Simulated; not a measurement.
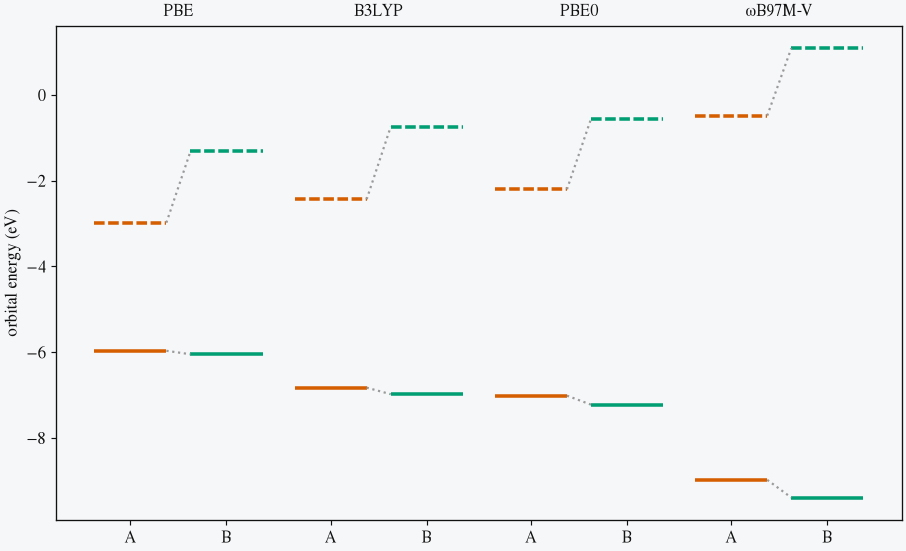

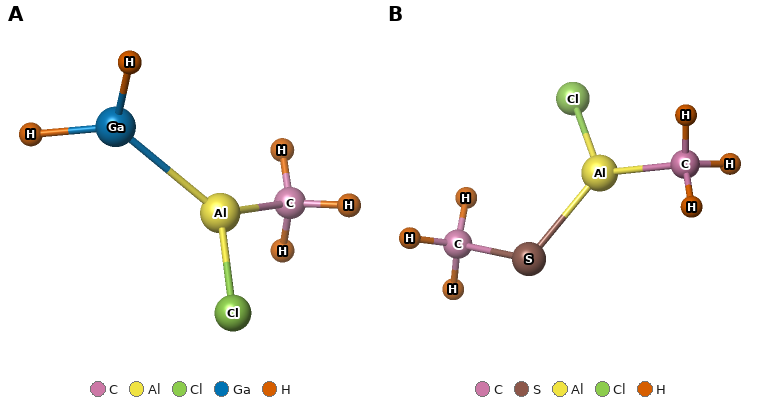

One change: A, CH₅AlClGa (SMILES [CH3][Al]([Cl])[GaH2]), becomes B, C₂H₆AlClS (SMILES C[S][Al]([CH3])[Cl]). GaH₂ on Al is replaced by CH₃S (bound through S). HOMO (solid) and LUMO (dashed) computed in def2-TZVPP at PBE0-D4/def2-TZVP geometries, both minima by their frequencies, gas phase. Empty levels above zero depend strongly on the basis.

What does the change do to HOMO and LUMO?

Answer. PBE: the HOMO falls by 0.08 eV, the LUMO rises by 1.66 eV, and the separation goes from 2.99 to 4.73 eV. B3LYP: the HOMO falls by 0.15 eV, the LUMO rises by 1.69 eV, and the separation goes from 4.39 to 6.24 eV. PBE0: the HOMO falls by 0.21 eV, the LUMO rises by 1.64 eV, and the separation goes from 4.81 to 6.67 eV. ωB97M-V: the HOMO falls by 0.41 eV, the LUMO rises by 1.57 eV, and the separation goes from 8.50 to 10.48 eV.

Do the functionals agree on the effect?

Answer. They agree on the direction for both levels; the HOMO shift lies between −0.41 and −0.08 eV and the LUMO shift between 1.57 and 1.69 eV, while the separations themselves differ by up to 5.8 eV between functionals.

Caveats: one conformer of each flexible molecule.
